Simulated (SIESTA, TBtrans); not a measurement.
# Transport through 8 layers of Ni in Cu(100), on the host's in-plane sites (relaxed at zero bias, lead layers held), part 3 of 3

Which level of theory is enough for the transmission of 8 layers of Ni in Cu(100), on the host's in-plane sites (relaxed at zero bias, lead layers held)? The current runs along the third cell vector; the first and last atoms are layers of the leads.

SIESTA 5.4.2 and TBtrans 5.4.2; PBE, numerical atomic orbitals (DZP), PseudoDojo norm-conserving files converted to PSML; other levels are named step by step (the session's first sound run).

So far. Step 3 (Bulk run of the lead): SIESTA lists orbital radii in bohr. The longest on the lead's atoms, 6.29 bohr, is 3.33 Å, so two such orbitals overlap up to 6.66 Å; the nearest atoms of layers two apart are 9.28 Å apart. The projectors of the pseudopotentials let the Hamiltonian reach a little farther than the overlap. Step 4 (Self-consistent junction, 0 V, case PBE, DZP, periodic): This run is periodic; the leads' self-energies come in only at the next step.

In doubt: a PseudoDojo file used here is known to give poor structures and forces (steps 5, 6, 7), which bears on pressures, cells, forces and phonons.

## Step 5: T(E) at 0 V, case PBE, DZP, periodic

This step: PBE, numerical atomic orbitals (DZP), PseudoDojo norm-conserving files converted to PSML; Hamiltonian of the periodic cell between leads' self-energies (TBtrans 5.4.2).

T(E) comes from the Green function of the saved Hamiltonian with both leads attached, energy by energy.

TBT.fdf reads:

```
TS.Voltage 0 eV
TBT.HS DEV.TSHS
%block TBT.k
  20 0 0 0.0
  0 20 0 0.0
  0 0 1 0.0
%endblock TBT.k
%block TBT.Contour.line
  from -1.02 eV to 1.02 eV
  delta 0.04 eV
  method mid-rule
%endblock TBT.Contour.line
TBT.T.Bulk true
TBT.DOS.Gf true
TBT.T.Eig 0
TBT.Elecs.Eta 0.0001 eV
%include DEV.fdf
```

Launch:

```bash
$ OMP_NUM_THREADS=1 mpirun -n 4 tbtrans TBT.fdf > periodic.tbt0.out
```

What it wrote:

```text
[set-up: chosen lines alone; mixer, timer, moment and ruler lines and repeats of a warning are left out throughout]
                           *  WELCOME TO TBtrans  *
reinit: Reading from file TBT.fdf
reinit: System Label: DEV
tbt: Number of transport k-points = 202
tbt: Electronic temperature (reference)             =  300.0000 K
tbt: No applied bias
tbt:           >> Electrodes <<
tbt: >> Left
tbt:   Chemical shift                               =    0.000000 eV
tbt:   Electronic temperature                       =  300.000000 K
tbt:   Electrode self-energy imaginary Eta          =  0.1000E-03 eV
tbt: >> Right
tbt:   Chemical shift                               =    0.000000 eV
tbt:   Electronic temperature                       =  300.000000 K
tbt:   Electrode self-energy imaginary Eta          =  0.1000E-03 eV
ts:              >> TBtrans contour <<
 Left principal cell is perfect!
 Right principal cell is perfect!
Region (12): [A]-device
  [ 5 -- 16 ]
  [ 1 -- 4 ]
  [ 5 -- 8 ]
  [ 17 -- 20 ]
  [ 13 -- 16 ]
Region (4): [TRI] device region
tbt: [memory] sum of electrode and sparse: 6.702 MB
tbt: Estimated file size of DEV.TBT_UP.nc: 15.062 MB
[...]
Currents (ensure entire Fermi function window):
Left -> Right, V [V] / I [A]:  0.00000     V /  0.00000     A
Left -> Right, V [V] / P [W]:  0.00000     V /  0.00000     W
[...]
tbt: Estimated file size of DEV.TBT_DN.nc: 15.062 MB
[...]
Currents (ensure entire Fermi function window):
Left -> Right, V [V] / I [A]:  0.00000     V /  0.00000     A
Left -> Right, V [V] / P [W]:  0.00000     V /  0.00000     W
```

Wall time 4.6 min (4 MPI ranks of Arm Neoverse V1, shared host); peak memory 0.28 GiB.

This step gave:

* transmission of spin up: 0.7382
* transmission of spin down: 0.5857
* open channels, spin up: 0.8922
* open channels, spin down: 0.8922
* conductance: 0.6563 G₀
* conductance per area: 7.68e14 S/m²

Each spin. The transmission by energy, zero at the Fermi level:

```
energy (eV)     up   down
     -1.000  0.338  0.229
     -0.880  0.392  0.229
     -0.760  0.533  0.210
     -0.680  0.577  0.267
     -0.640  0.500  0.316
     -0.520  0.624  0.289
     -0.400  0.699  0.366
     -0.280  0.742  0.411
     -0.160  0.742  0.495
     -0.040  0.740  0.560
      0.000  0.738  0.586
      0.040  0.757  0.552
      0.160  0.802  0.583
      0.280  0.829  0.683
      0.400  0.844  0.730
      0.520  0.854  0.738
      0.560  0.859  0.745
      0.640  0.845  0.762
      0.760  0.827  0.821
      0.880  0.824  0.830
      1.000  0.849  0.834
```

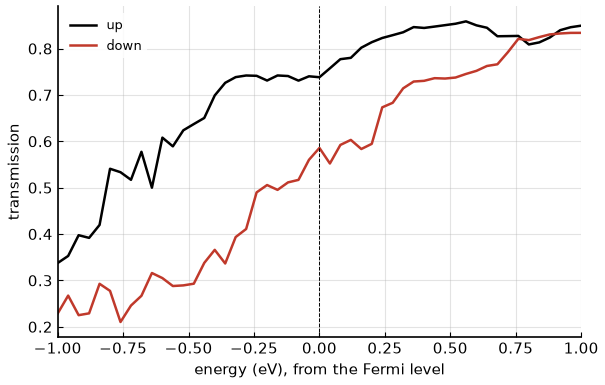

Transmission against energy.

At the mean Fermi level; k in fractions of b1, b2. Transmission by k, spin up, the first 40 of 202 rows:

```
   k1    k2  weight         t
-0.45     0   0.005     0.629
 -0.4     0   0.005    0.9985
-0.35     0   0.005    0.9995
 -0.3     0   0.005    0.9999
-0.25     0   0.005    0.9996
 -0.2     0   0.005    0.9993
-0.15     0   0.005    0.9961
 -0.1     0   0.005    0.9951
-0.05     0   0.005    0.1662
    0     0  0.0025   0.02828
  0.5     0  0.0025  5.09e-12
-0.45  0.05   0.005    0.9998
 -0.4  0.05   0.005    0.9997
-0.35  0.05   0.005    0.9998
 -0.3  0.05   0.005    0.9999
-0.25  0.05   0.005    0.9994
 -0.2  0.05   0.005    0.9991
-0.15  0.05   0.005     0.996
 -0.1  0.05   0.005    0.9687
-0.05  0.05   0.005    0.6348
    0  0.05   0.005    0.1662
 0.05  0.05   0.005    0.6348
  0.1  0.05   0.005    0.9687
 0.15  0.05   0.005     0.996
  0.2  0.05   0.005    0.9991
 0.25  0.05   0.005    0.9994
  0.3  0.05   0.005    0.9999
 0.35  0.05   0.005    0.9998
  0.4  0.05   0.005    0.9997
 0.45  0.05   0.005    0.9998
  0.5  0.05   0.005  1.83e-11
-0.45   0.1   0.005    0.1579
 -0.4   0.1   0.005    0.9998
-0.35   0.1   0.005    0.9993
 -0.3   0.1   0.005    0.9997
-0.25   0.1   0.005    0.9998
 -0.2   0.1   0.005    0.9995
-0.15   0.1   0.005    0.9995
 -0.1   0.1   0.005    0.9815
-0.05   0.1   0.005    0.9687
```

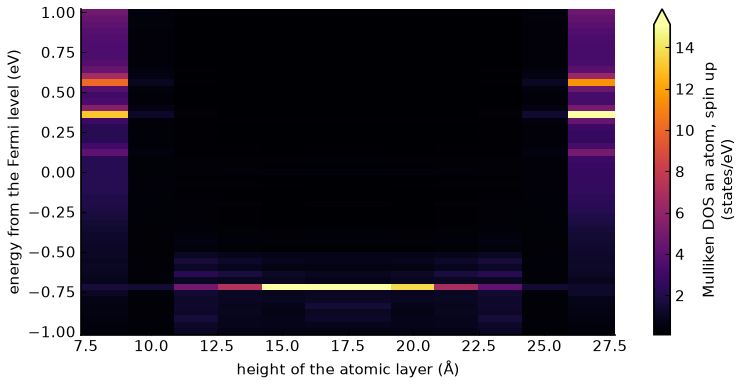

Mulliken DOS an atom, spin up over height of the atomic layer and energy from the Fermi level.

At the mean Fermi level; k in fractions of b1, b2. Transmission by k, spin down, the first 40 of 202 rows:

```
   k1    k2  weight         t
-0.45     0   0.005     0.241
 -0.4     0   0.005    0.1242
-0.35     0   0.005    0.9817
 -0.3     0   0.005    0.9844
-0.25     0   0.005    0.9717
 -0.2     0   0.005     0.959
-0.15     0   0.005    0.9718
 -0.1     0   0.005    0.9995
-0.05     0   0.005    0.9788
    0     0  0.0025    0.8562
  0.5     0  0.0025  1.16e-13
-0.45  0.05   0.005   0.04736
 -0.4  0.05   0.005    0.1907
-0.35  0.05   0.005    0.7266
 -0.3  0.05   0.005    0.2327
-0.25  0.05   0.005    0.4277
 -0.2  0.05   0.005    0.7374
-0.15  0.05   0.005    0.7787
 -0.1  0.05   0.005     0.895
-0.05  0.05   0.005    0.9831
    0  0.05   0.005    0.9788
 0.05  0.05   0.005    0.9831
  0.1  0.05   0.005     0.895
 0.15  0.05   0.005    0.7787
  0.2  0.05   0.005    0.7374
 0.25  0.05   0.005    0.4277
  0.3  0.05   0.005    0.2327
 0.35  0.05   0.005    0.7266
  0.4  0.05   0.005    0.1907
 0.45  0.05   0.005   0.04736
  0.5  0.05   0.005  1.21e-12
-0.45   0.1   0.005    0.4748
 -0.4   0.1   0.005    0.1875
-0.35   0.1   0.005    0.6762
 -0.3   0.1   0.005    0.9313
-0.25   0.1   0.005    0.9937
 -0.2   0.1   0.005     0.708
-0.15   0.1   0.005    0.9657
 -0.1   0.1   0.005    0.9773
-0.05   0.1   0.005     0.895
```

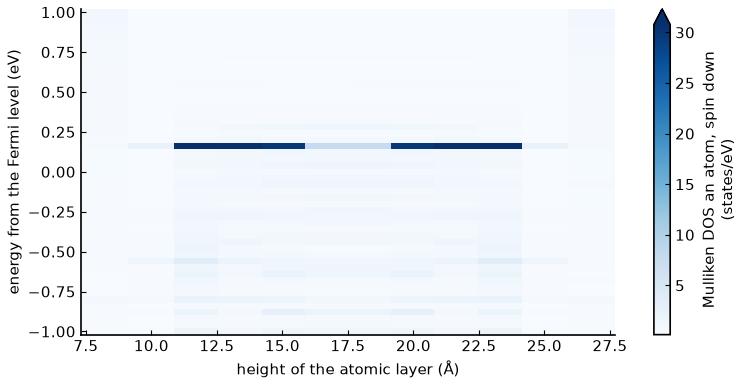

Mulliken DOS an atom, spin down over height of the atomic layer and energy from the Fermi level.

Each spin. Table of open channels of the lead, up = down by energy, zero at the Fermi level:

```
energy (eV)  open channels of the lead, up = down
     -1.000                                 0.772
     -0.880                                 0.782
     -0.760                                 0.792
     -0.640                                 0.812
     -0.520                                 0.852
     -0.400                                 0.882
     -0.280                                 0.882
     -0.160                                 0.852
     -0.040                                 0.912
      0.000                                 0.892
      0.040                                 0.892
      0.160                                 0.912
      0.280                                 0.932
      0.400                                 0.952
      0.520                                 0.952
      0.640                                 0.942
      0.760                                 0.942
      0.880                                 0.932
      1.000                                 0.952
```

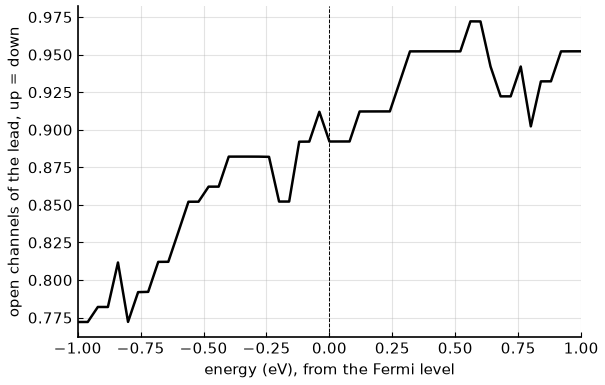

Open channels of the lead, up = down against energy.

The conductance is 0.656 G0. The layers next to the electrodes carry up to 7.3 times the density of states of their neighbours, as a mean over the energy window, which a clean join to the bulk electrodes would not give, so these densities of states aren't the junction's own. In two junctions of this kind that were run again with their own Hamiltonian in the electrode layers, the excess vanished and the conductance moved by 4 and 5 % (one of them with a smaller broadening too); single k-points can move more. By hand: With G0 = 2e²/h = 77.48 µS, G = 0.656 × 77.48 µS = 50.9 µS, a resistance of 19.7 kΩ a cell. Per area that is a resistance of 0.00130 Ω µm².

## Step 6: The junction at zero bias, case basis SZP

This step: PBE, numerical atomic orbitals (SZP), PseudoDojo norm-conserving files converted to PSML; periodic run of the junction (SIESTA 5.4.2).

Changed here: basis SZP. A smaller basis is cheaper as a rule and a larger one more complete; the conductance shows what that is worth. The electrode was run again at this level first.

DEV.fdf reads:

```
SystemLabel DEV
NumberOfAtoms 20
NumberOfSpecies 2
%block ChemicalSpeciesLabel
  1 29 Cu
  2 28 Ni
%endblock ChemicalSpeciesLabel
LatticeConstant 1.0 Ang
%block LatticeVectors
  2.573869 0.000000 0.000000
  0.000000 2.573869 0.000000
  0.000000 0.000000 35.006951
%endblock LatticeVectors
AtomicCoordinatesFormat Ang
%block AtomicCoordinatesAndAtomicSpecies
  0.000000 0.000000 0.910000 1
  1.286934 1.286934 2.730000 1
  0.000000 0.000000 4.550000 1
  1.286934 1.286934 6.370000 1
  -0.000000 -0.000000 8.197873 1
  1.286934 1.286934 9.988554 1
  -0.000000 -0.000000 11.737599 2
  1.286934 1.286934 13.381010 2
  -0.000000 -0.000000 15.033252 2
  1.286934 1.286934 16.676700 2
  -0.000000 -0.000000 18.330359 2
  1.286934 1.286934 19.973723 2
  -0.000000 -0.000000 21.625916 2
  1.286934 1.286934 23.269302 2
  -0.000000 -0.000000 25.018362 1
  1.286934 1.286934 26.809060 1
  0.000000 0.000000 28.636951 1
  1.286934 1.286934 30.456951 1
  0.000000 0.000000 32.276951 1
  1.286934 1.286934 34.096951 1
%endblock AtomicCoordinatesAndAtomicSpecies
%block DM.InitSpin
  7 0.70
  8 0.70
  9 0.70
  10 0.70
  11 0.70
  12 0.70
  13 0.70
  14 0.70
%endblock DM.InitSpin
XC.Functional GGA
XC.Authors PBE
PAO.BasisSize SZP
PAO.EnergyShift 0.01 Ry
PAO.SplitNorm 0.15
Mesh.Cutoff 300 Ry
ElectronicTemperature 300 K
Spin polarized
MaxSCFIterations 200
SCF.MustConverge true
SCF.DM.Tolerance 0.0001
SCF.H.Tolerance 0.001 eV
SCF.Mixer.Method Pulay
SCF.Mixer.Weight 0.05
SCF.Mixer.History 10
WriteMullikenPop 1
%block kgrid.MonkhorstPack
  10 0 0 0.0
  0 10 0 0.0
  0 0 2 0.0
%endblock kgrid.MonkhorstPack
%block TS.Elecs
  Left
  Right
%endblock TS.Elecs
%block TS.Elec.Left
  HS ELEC.TSHS
  DM-init bulk
  chemical-potential Left
  semi-inf-direction -A3
  electrode-position 1
  bulk true
  Eta 0.0001 eV
  Out-of-core true
  tbt.Out-of-core false
%endblock TS.Elec.Left
%block TS.Elec.Right
  HS ELEC.TSHS
  DM-init bulk
  chemical-potential Right
  semi-inf-direction +A3
  electrode-position end -1
  bulk true
  Eta 0.0001 eV
  Out-of-core true
  tbt.Out-of-core false
%endblock TS.Elec.Right
%block TS.ChemPots
  Left
  Right
%endblock TS.ChemPots
%block TS.ChemPot.Left
  mu V/2
  contour.eq
    begin
      C-Left
      T-Left
    end
%endblock TS.ChemPot.Left
%block TS.Contour.C-Left
  part circle
  from -130.0 eV + V/2 to -10 kT + V/2
  points 40
  method g-legendre
%endblock TS.Contour.C-Left
%block TS.Contour.T-Left
  part tail
  from prev to inf
  points 10
  method g-fermi
%endblock TS.Contour.T-Left
%block TS.ChemPot.Right
  mu -V/2
  contour.eq
    begin
      C-Right
      T-Right
    end
%endblock TS.ChemPot.Right
%block TS.Contour.C-Right
  part circle
  from -130.0 eV - V/2 to -10 kT - V/2
  points 40
  method g-legendre
%endblock TS.Contour.C-Right
%block TS.Contour.T-Right
  part tail
  from prev to inf
  points 10
  method g-fermi
%endblock TS.Contour.T-Right
TS.Elecs.Neglect.Principal true
TS.Contours.Eq.Pole 2.5 eV
%block TS.Contours.nEq
  neq
%endblock TS.Contours.nEq
%block TS.Contour.nEq.neq
  part line
  from -|V|/2 - 5 kT to |V|/2 + 5 kT
  delta 0.02 eV
  method mid-rule
%endblock TS.Contour.nEq.neq
Diag.ParallelOverK true
SaveElectrostaticPotential true
DM.UseSaveDM true
SolutionMethod diagon
TS.HS.Save true
```

Launch:

```bash
$ OMP_NUM_THREADS=1 mpirun -n 4 siesta DEV.fdf > szp.scf0.out
```

What it wrote:

```text
[...]
initatomlists: Number of atoms, orbitals, and projectors:     20   260   360
siesta: k-grid: Number of k-points = 116
Attempting to read DM from file... Failed...
InitMesh: MESH = 30 x 30 x 384 = 345600
[...]
iscf     Eharris(eV)        E_KS(eV)     FreeEng(eV)     dDmax    Ef(eV) dHmax(eV)
[...]
scf:   71   -98407.678444   -98407.678444   -98407.718233  0.000015 -1.849586  0.001106
   scf:   72   -98407.678445   -98407.678445   -98407.718233  0.000010 -1.849586  0.001041
   scf:   73   -98407.678444   -98407.678445   -98407.718233  0.000013 -1.849573  0.001216
   scf:   74   -98407.678442   -98407.678443   -98407.718233  0.000032 -1.849532  0.000937
[...]
SCF Convergence by DM+H criterion
max |DM_out - DM_in|         :     0.0000318526
max |H_out - H_in|      (eV) :     0.0009368198
SCF cycle converged after 74 iterations
siesta:         Total =  -98407.678443
siesta:         Fermi =      -1.849532
Job completed
```

Run time: 7 min. Hardware: 4 MPI ranks; peak memory 0.9 GiB.

Numbers from this step:

```yaml
free_energy: -98407.7182 eV
fermi_energy: -1.850 eV
orbitals: 260
```

Mulliken moment by atom:

```
atom  Mulliken moment (μB)
 Cu1                 0.004
 Cu2                 0.003
 Cu3                 0.003
 Cu4                -0.002
 Cu5                -0.001
 Cu6                -0.029
 Ni7                 0.553
 Ni8                 0.692
 Ni9                 0.707
Ni10                 0.684
Ni11                 0.684
Ni12                 0.707
Ni13                 0.692
Ni14                 0.554
Cu15                -0.029
Cu16                -0.001
Cu17                -0.002
Cu18                 0.003
Cu19                 0.003
Cu20                 0.004
```

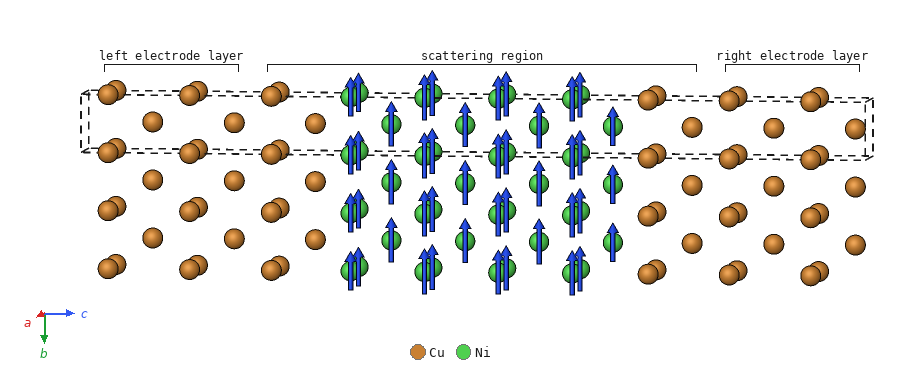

Mulliken moment as arrows, the longest 0.707 μB. Up and down stand for the sign. Arrows give size and sign along the axis of quantisation, drawn up and down the page. 1×3×1 cells are drawn. Some periodic images of atoms are drawn too.

The largest force on an atom between the electrode layers is 0.45 eV/Å.

## Step 7: T(E) at 0 V, case basis SZP

This step: PBE, numerical atomic orbitals (SZP), PseudoDojo norm-conserving files converted to PSML; Hamiltonian of the periodic cell between leads' self-energies (TBtrans 5.4.2).

TBT.fdf is that of step 5.

Launch:

```bash
$ OMP_NUM_THREADS=1 mpirun -n 4 tbtrans TBT.fdf > szp.tbt0.out
```

What it wrote:

```text
[set-up: chosen lines alone; mixer, timer, moment and ruler lines and repeats of a warning are left out throughout]
                           *  WELCOME TO TBtrans  *
reinit: Reading from file TBT.fdf
reinit: System Label: DEV
tbt: Number of transport k-points = 202
tbt: Electronic temperature (reference)             =  300.0000 K
tbt: No applied bias
tbt:           >> Electrodes <<
tbt: >> Left
tbt:   Chemical shift                               =    0.000000 eV
tbt:   Electronic temperature                       =  300.000000 K
[...]
Left principal cell is perfect!
 Right principal cell is perfect!
Region (12): [A]-device
  [ 5 -- 16 ]
  [ 1 -- 4 ]
  [ 5 -- 8 ]
  [ 17 -- 20 ]
  [ 13 -- 16 ]
Region (4): [TRI] device region
tbt: [memory] sum of electrode and sparse: 4.275 MB
tbt: Estimated file size of DEV.TBT_UP.nc: 10.346 MB
[...]
Currents (ensure entire Fermi function window):
Left -> Right, V [V] / I [A]:  0.00000     V /  0.00000     A
Left -> Right, V [V] / P [W]:  0.00000     V /  0.00000     W
[...]
tbt: Estimated file size of DEV.TBT_DN.nc: 10.346 MB
[...]
Currents (ensure entire Fermi function window):
Left -> Right, V [V] / I [A]:  0.00000     V /  0.00000     A
Left -> Right, V [V] / P [W]:  0.00000     V /  0.00000     W
```

It took 1.7 min on 4 MPI ranks; peak memory 0.26 GiB.

Numbers from this step:

```
transmission of spin up   : 0.8086
transmission of spin down : 0.5626
open channels, spin up    : 0.9121
open channels, spin down  : 0.9121
conductance               : 0.6735 G₀
conductance per area      : 7.88e14 S/m²
thermopower               : -4.866 μV/K
```

Each spin. The transmission by energy, zero at the Fermi level:

```
energy (eV)     up   down
     -1.000  0.260  0.235
     -0.920  0.413  0.228
     -0.800  0.479  0.283
     -0.720  0.544  0.225
     -0.600  0.551  0.261
     -0.520  0.616  0.255
     -0.400  0.721  0.343
     -0.320  0.736  0.326
     -0.200  0.739  0.477
     -0.120  0.745  0.468
      0.000  0.809  0.563
      0.120  0.862  0.610
      0.200  0.861  0.603
      0.320  0.864  0.724
      0.400  0.870  0.725
      0.480  0.874  0.744
      0.600  0.873  0.791
      0.720  0.874  0.840
      0.800  0.870  0.820
      0.880  0.884  0.822
      1.000  0.913  0.826
```

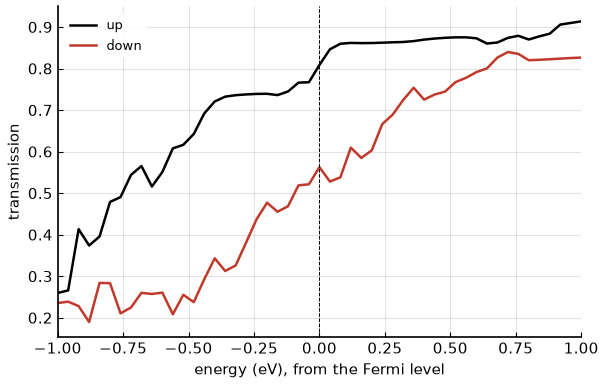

Transmission, plotted against energy.

The conductance is 0.673 G0, 2.6 % over that of the case PBE, DZP, periodic. Per area that is a resistance of 0.00127 Ω µm².

## Step 8: The ladder of levels

This step: transmission of one junction over levels of basis, functional and code, with cost (SIESTA post-processed).

The levels are set side by side. They share one geometry, unless a row names other leads, so they differ by the settings that each row names.

Times from shared hosts. Ladder, by row:

```
             level  program  T at E_F, sum over listed spins  conductance (G0)  r.m.s. of T(E) from the first row  core-minutes, all zero-bias steps
PBE, DZP, periodic  TBtrans                            1.324            0.6563                                  0                              65.04
         basis SZP  TBtrans                            1.371            0.6735                            0.05376                              35.99
```

1e-10 stands for smaller values and for energies where a level's lead has no channel. The transmission by energy, zero at the Fermi level:

```
energy (eV)  PBE, DZP, periodic  basis SZP
     -1.000               0.566      0.495
     -0.800               0.818      0.762
     -0.600               0.913      0.812
     -0.400                1.06       1.06
     -0.200                1.24       1.22
      0.000                1.32       1.37
      0.200                1.41       1.46
      0.400                1.57       1.59
      0.600                1.60       1.66
      0.800                1.63       1.69
      1.000                1.68       1.74
```

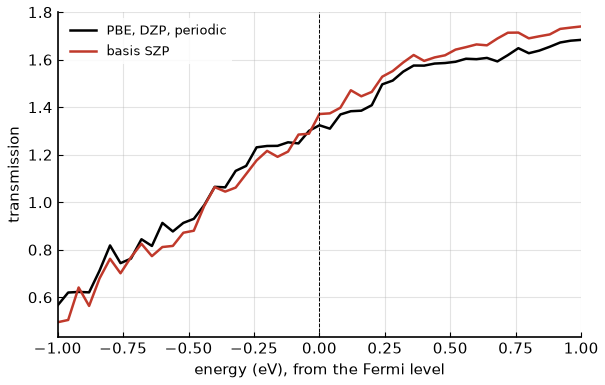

Transmission, plotted against energy.

## Step 9: Summary of results

```
conductance, PBE, DZP, periodic                                                      : 0.656 G₀
conductance, basis SZP                                                               : 0.673 G₀
largest force component left on a free atom in the relaxation shown, at its settings : 0.0970 eV/Å
```

**Reading.** The conductance is 0.656 G0 by PBE, DZP, periodic and spans 0.656 (PBE, DZP, periodic) to 0.673 G0 (basis SZP) over the 2 levels of the ladder counted here; side tests aren't counted. So the choice hardly matters here. In the case PBE, DZP, periodic the junction passes 73 % of what the lead's channels allow. Its spin polarisation (up − down)/(up + down) at the Fermi level is 12 %, and it runs from 12 to 17 % within 0.08 eV. Among rungs that give a conductance the cost spans 36 to 65 core-minutes on shared hosts, where costs within about 30 % count as alike and the number of cycles enters too; among the ladder's rungs the cheapest within 10 % of the conductance by PBE, DZP, periodic is basis SZP, a match at the Fermi level that need not hold over the whole curve. The transverse mesh and the energy step were not refined, so the conductance is not shown to be converged. The join to the bulk electrodes is poor in 1 of the transmission runs shown, as the density of states beside them shows, so differences of a few per cent between cases aren't significant. The film keeps the host's in-plane lattice and layer stacking, a strained phase that need not be stable. Of the session's 8 records, 1 is not shown: repeated electrode runs and relaxations, cycles of the same form as earlier ones, some side tests of settings, or summaries that rest on unsound runs.

[Logs are printed without paths, hosts, clocks, repeated set-up lines and the standing remarks that a program may print on its own settings, such as how far it seeks lower states.]

[Hosts, paths, dates, database ids (printed as entryN), source tags and the programs' standing remarks are cut or masked in the printed files.]

[The hand estimate by Mott's formula is printed only where it lies within 25 % of the full integral.]
